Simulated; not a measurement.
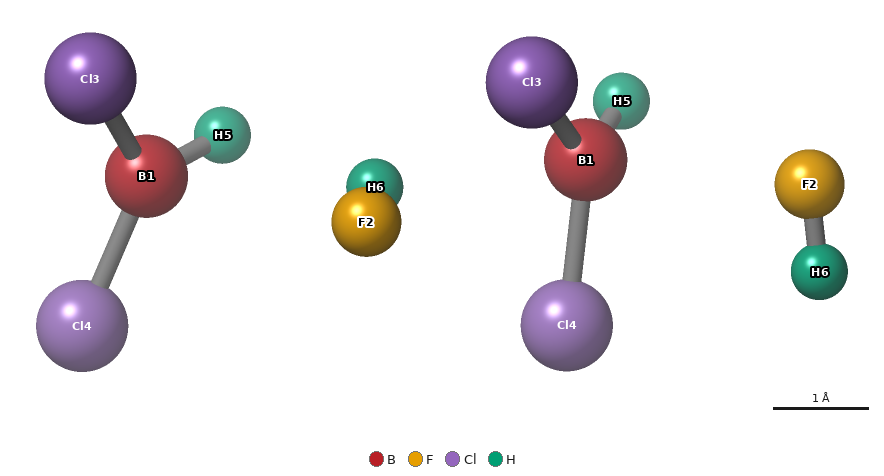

Two geometries of BH₂Cl₂F, drawn at one scale. One is the start of a relaxation, the other its converged end. A ball-and-stick model, seen at a tilt.

All numbers below come from RKS BHLYP/6-31G* in the program. (no spin polarisation; force threshold 0.03 eV/Å; at most 50 steps)

### Which one is relaxed?

The right one is the relaxed one. The run was meant to prepare an end point of a later path (reaction) calculation, from a guessed geometry; whether the relaxed structure still is that end point isn't judged here. The atom that moves furthest after the best rigid fit is H6 (1.01 Å). By element the largest moves are H 1.01 Å, F 0.49 Å, Cl 0.45 Å, B 0.19 Å. Near-neighbour distances that change, for instance: B1–Cl4 1.738 → 1.760 Å, B1–H5 1.183 → 1.174 Å. The energy falls by 11.8 kJ/mol in 22 accepted moves (27 points after the start). Largest force component: 0.29 eV/Å at the start, 0.012 eV/Å at the end. The line search rejected the trial steps at points 2, 9, 11, 14, 19 of the run, counted from 0. Cost: 76 s on 1 thread of Arm Neoverse V2 (shared host), peak memory 0.14 GiB.
